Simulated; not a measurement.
**One shape, several levels: CHO2 (SMILES [O]C=O)**

Aim: a comparison of 3 runs (U-revPBE/STO-3G, UBLYP/STO-3G, UMP2/STO-3G) of CHO2. 

Program for the calculation: unnamed code.

**1. The system as given**

CHO2 has 4 atoms, charge 0, and is taken as a doublet. As SMILES, `[O]C=O`. The start is not the relaxed shape. At this shape the atoms don't form one bonded unit as the SMILES string has it.

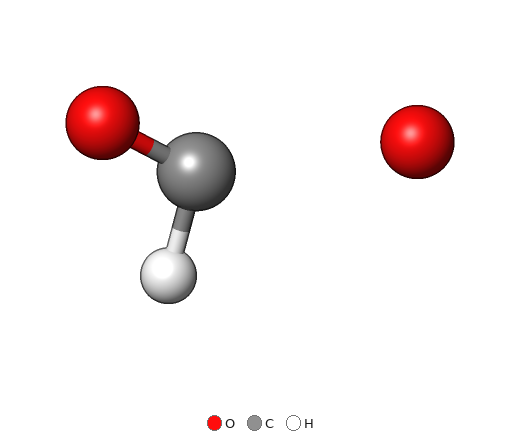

Viewed from a chosen angle; oxygen red, carbon grey, hydrogen white.

**2. The energy at U-revPBE/STO-3G (run 1)**

The input, molecule.yaml:

```yaml
crystal:
  periodic: [false, false, false]
  atoms:
    - {symbol: O, position_ang: [-2.273669, 0.178096, 0.892789]}
    - {symbol: C, position_ang: [-0.004500, -0.097700, 0.071000]}
    - {symbol: O, position_ang: [1.014500, -0.755200, 0.138000]}
    - {symbol: H, position_ang: [0.184800, 0.752600, -0.711300]}
basis:
  gaussian: {orbitals: STO-3G}
magnetization: {spin_polarized: true, initial_magnetization: 1}
hamiltonian: {xc: {name: revPBE}}
accuracy: high
```

Command:

```
dft run molecule.yaml --threads 1 --pin off --max-ram 2610MiB --events-out events.jsonl --progress --plain --runs-dir runs
```

The log of the run:

```text
Warning: RAYON_NUM_THREADS=1 ignored (pool sized by the plan → 1); use --threads N
Functional definition: revPBE
  name "revPBE"
  parameter kappa = 1.245
  parameter beta = 0.06672455060314922
  exchange = pbe_x(kappa = kappa, mu = beta*pi^2/3)
  correlation = pbe_c(beta = beta)
259 factors; integrals over basis functions are off by at most 3.0e-8 eV
mean field evaluation 1: about -5063.4016 eV, gradient 2.0e1 eV
mean field evaluation 2: about -4857.4950 eV, gradient 3.6e1 eV
mean field evaluation 4: about -5015.2913 eV, gradient 3.2e1 eV
mean field evaluation 8: about -5070.3486 eV, gradient 4.6e-2 eV
mean field evaluation 16: about -5070.2992 eV, gradient 2.1e-5 eV
mean field evaluation 32: about -5069.7745 eV, gradient 3.9e0 eV
mean field evaluation 64: about -5070.2535 eV, gradient 2.4e-2 eV
mean field -5070.29918548 eV, -186.3300582943 hartree, gradient 1.3e-8 eV, S^2 1.403128; 6 other end points of the search recorded, 0 dependent functions left out
reference -5070.29918701 eV, -186.3300583504 hartree; 12, 11 occupied and 4, 5 virtual orbitals, 259 factors
Total energy: -5070.29918701 eV, -186.3300583504 hartree
```

It took 7.2 s on 1 thread of Intel Xeon Platinum 8259CL at 2.50GHz (Skylake/Cascade Lake), shared host; peak memory 0.13 GiB.

**3. The energy at UBLYP/STO-3G (run 2)**

molecule.yaml: that of step 2 with these lines changed.

```diff
@@ -8,5 +8,9 @@
 basis:
-  gaussian: {orbitals: STO-3G}
-magnetization: {spin_polarized: true, initial_magnetization: 1}
-hamiltonian: {xc: {name: revPBE}}
+  gaussian:
+    orbitals: STO-3G
 accuracy: high
+hamiltonian:
+  xc: {name: BLYP}
+magnetization:
+  spin_polarized: true
+  initial_magnetization: 1
```

Command:

```
dft run molecule.yaml --threads 1 --pin off --max-ram 2610MiB --events-out events.jsonl --progress --plain --runs-dir runs
```

The log of the run:

```text
Warning: RAYON_NUM_THREADS=1 ignored (pool sized by the plan → 1); use --threads N
Functional definition: BLYP
  name "BLYP"
  parameter beta = 0.0042
  parameter a = 0.04918
  parameter b = 0.132
  parameter c = 0.2533
  parameter d = 0.349
  exchange = b88_x(beta = beta)
  correlation = lyp_c(a = a, b = b, c = c, d = d)
259 factors; integrals over basis functions are off by at most 3.0e-8 eV
mean field evaluation 1: about -5062.7732 eV, gradient 2.0e1 eV
mean field evaluation 2: about -4856.5205 eV, gradient 3.6e1 eV
mean field evaluation 4: about -5013.9861 eV, gradient 3.3e1 eV
mean field evaluation 8: about -5069.5555 eV, gradient 1.8e-2 eV
mean field evaluation 16: about -5069.5036 eV, gradient 2.6e-6 eV
mean field evaluation 32: about -5069.3169 eV, gradient 2.4e0 eV
mean field evaluation 64: about -5068.8644 eV, gradient 4.6e0 eV
mean field -5069.50360989 eV, -186.3008214305 hartree, gradient 2.8e-8 eV, S^2 1.370250; 6 other end points of the search recorded, 0 dependent functions left out
reference -5069.50363839 eV, -186.3008224778 hartree; 12, 11 occupied and 4, 5 virtual orbitals, 259 factors
Total energy: -5069.50363839 eV, -186.3008224778 hartree
```

Wall time 7.8 s (1 thread of Intel Xeon Platinum 8259CL at 2.50GHz (Skylake/Cascade Lake), shared host); peak memory 0.13 GiB.

**4. The energy at UMP2/STO-3G (run 3)**

The input, in.yaml:

```yaml
crystal:
  periodic: [false, false, false]
  atoms:
    - symbol: O
      position_ang: [-2.273669, 0.178096, 0.892789]
    - symbol: C
      position_ang: [-0.004500, -0.097700, 0.071000]
    - symbol: O
      position_ang: [1.014500, -0.755200, 0.138000]
    - symbol: H
      position_ang: [0.184800, 0.752600, -0.711300]
basis:
  gaussian: {orbitals: STO-3G}
magnetization: {spin_polarized: true, initial_magnetization: 1}
correlation: {method: mp2, frozen_orbitals: {C: 1, H: 0, O: 1}}
accuracy: high
```

Command:

```
dft run in.yaml --threads 1 --pin off --max-ram 2610MiB --events-out events.jsonl --progress --plain --runs-dir runs
```

The log of the run, shortened:

```text
Warning: RAYON_NUM_THREADS=1 ignored (pool sized by the plan → 1); use --threads N
Functional definition: HF
  name "HF"
[...]
259 factors; integrals over basis functions are off by at most 3.0e-8 eV
[...]
mean field -5048.40783425 eV, -185.5255659749 hartree, gradient 2.8e-8 eV, S^2 1.998574; 15 other end points of the search recorded, 0 dependent functions left out
3 core orbitals not correlated: weight in the atoms' cores, before any rotation towards them, 1.000 or more for the frozen orbitals, at most 0.000 for the correlated occupied ones
reference -5048.40783425 eV, -185.5255659749 hartree; 9, 8 occupied and 4, 5 virtual orbitals, 259 factors
second order -2.54495461 eV of doubles, -0.00000000 eV of singles
Total energy: -5050.95278886 eV, -185.6190913317 hartree
```

Run time: 0.83 s. Hardware: 1 thread of Intel Xeon Platinum 8259CL at 2.50GHz (Skylake/Cascade Lake), shared host.

**5. Overview of the runs**

```csv
run,level,frozen core orbitals,energy (Eh),⟨S²⟩,wall time
1,U-revPBE/STO-3G,–,-186.330058,1.403,7.2 s
2,UBLYP/STO-3G,–,-186.300822,1.370,7.8 s
3,UMP2/STO-3G,3,-185.619091,1.999,0.83 s
```

**6. Results**

| quantity | value |
| --- | --- |
| run 3: total energy | -185.61909 Eh |
| run 3: correlation energy (3 core orbitals frozen) | -93.5 mEh |
| run 3: ⟨S²⟩ | 1.999 |

In words: Totals of different functionals can't be ranked against each other. Spin contamination: run 1 ⟨S²⟩ = 1.40, run 2 ⟨S²⟩ = 1.37, run 3 ⟨S²⟩ = 2.00. All runs together took 16 s, the longest 7.8 s.
